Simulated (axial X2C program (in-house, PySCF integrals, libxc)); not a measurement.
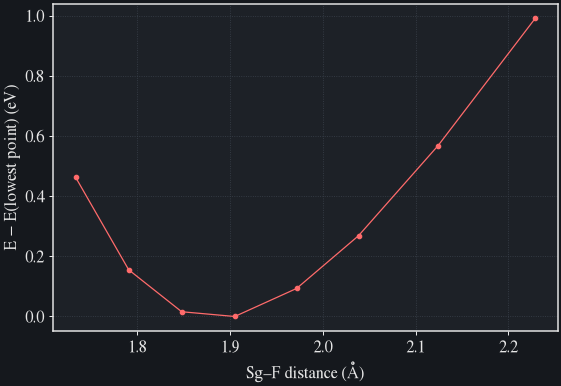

*Energy at 8 bond lengths, for one set of occupations held fixed; the line joins the points.*

A polynomial of degree 6 through 8 points gives rₑ = 1.884 Å, ωₑ = 685.9 cm⁻¹, ωₑxₑ = 3.2 cm⁻¹ and Bₑ = 0.2675 cm⁻¹. The minimum lies 5.16 eV below Sg + F, each computed as one determinant at the same level.

SgF: relativistic diatomic calculation

System: SgF, single determinant with M_S = 3/2 and |Λ| = 1.
Method: PBE0, spin-free X2C-1e, Sg dyall-v3z, F dyall-v3z (cores contracted) (axial X2C program (in-house, PySCF integrals, libxc)).

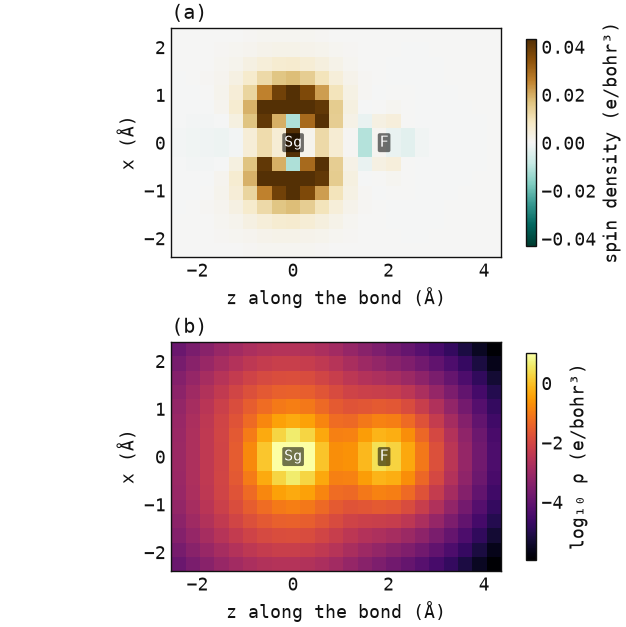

*(a) spin density; (b) electron density on a logarithmic scale, in a plane that holds the axis, at 1.91 Å, on points 0.3 Å apart (one half computed, the other mirrored); the structure near the nuclei is finer than these points.*

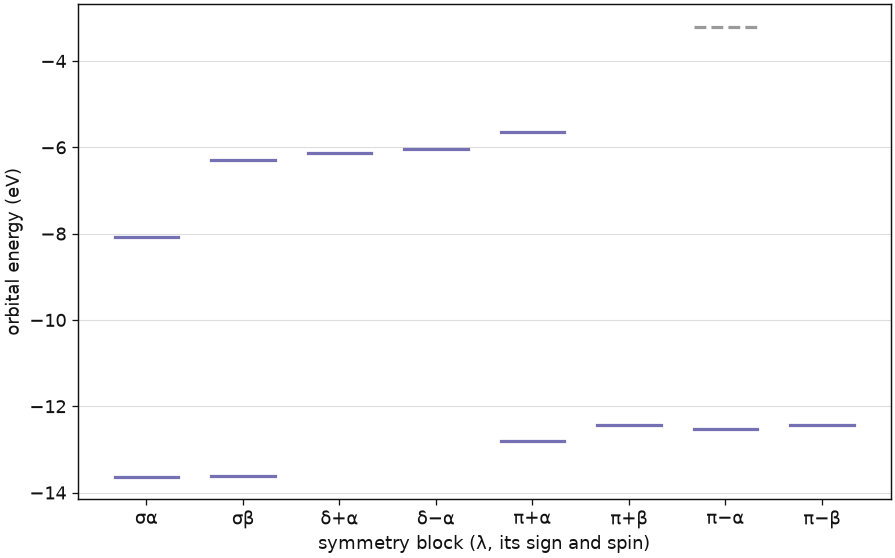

*Orbital energies near the frontier at 1.91 Å, filled (solid) and empty (dashed); a label such as π−α means λ = −1 and α spin.*

The highest filled orbital (π+α; 85 % Sg d, 8 % F p) lies at −5.64 eV, the lowest empty one (π−α; 84 % Sg d, 7 % Sg p) at −3.21 eV.

These pictures come from the run below.

**Input file**
```
{"zs": [106, 9], "q": 0, "bas": ["dyall-v3z", "dyall-v3z"], "levels": ["PBE0", "HF", "r2SCAN0", "BP86"], "cc": false, "r0": 2.07, "npts": 10, "nst": 2, "ntry": 6}
```

The line is the task of a batch: nuclear charges, charge, bases, the levels to run, a first guess of the distance and further settings. This report covers PBE0 without spin-orbit coupling. The log is that of the reference distance 1.905 Å, started from orbitals converged before.

Launched within a batch (the task file carries these settings):
```bash
python <driver script> task.json out
```

**Output**
```
spin-free X2C-1e  PBE0
basis functions 242  fitting functions 1174  grid points 5077
iter        total energy     max residual
   1     -40633.311069502     7.19e-06
   2     -40633.311069508     4.19e-06
   3     -40633.311069510     3.19e-06
converged
one-electron -55369.66256802  Coulomb 15122.37887034  exact exchange -159.66067568  xc functional -491.37197659  nuclear repulsion 265.00528043
```

**The points of the curve**

```tsv
R (Å)	E (hartree)	dipole (D; origin at the first atom, positive when the second is positive)	highest filled (eV)	lowest empty (eV)
1.734	−40633.294090	−0.77	−5.00	−2.63
1.791	−40633.305366	−1.10	−5.23	−2.83
1.848	−40633.310489	−1.42	−5.44	−3.02
1.905	−40633.311070	−1.72	−5.64	−3.21
1.972	−40633.307645	−2.07	−5.86	−3.41
2.038	−40633.301204	−2.42	−6.07	−3.60
2.124	−40633.290207	−2.86	−6.30	−3.82
2.229	−40633.274666	−3.41	−6.56	−4.07
```

**Results in brief**

- outcome: converged
- bond length rₑ: 1.884 Å
- ωₑ: 685.9 cm⁻¹
- energy at the minimum: −40633.31130 hartree
- depth below the fragments: 5.16 eV
- largest ⟨S²⟩ along the curve: 3.84
- hardware: 1 thread of Arm Neoverse N1, 90 GiB of memory available, shared host
- wall time: 12 s

**Notes**

Limits: 8 of the 10 points asked for were kept.
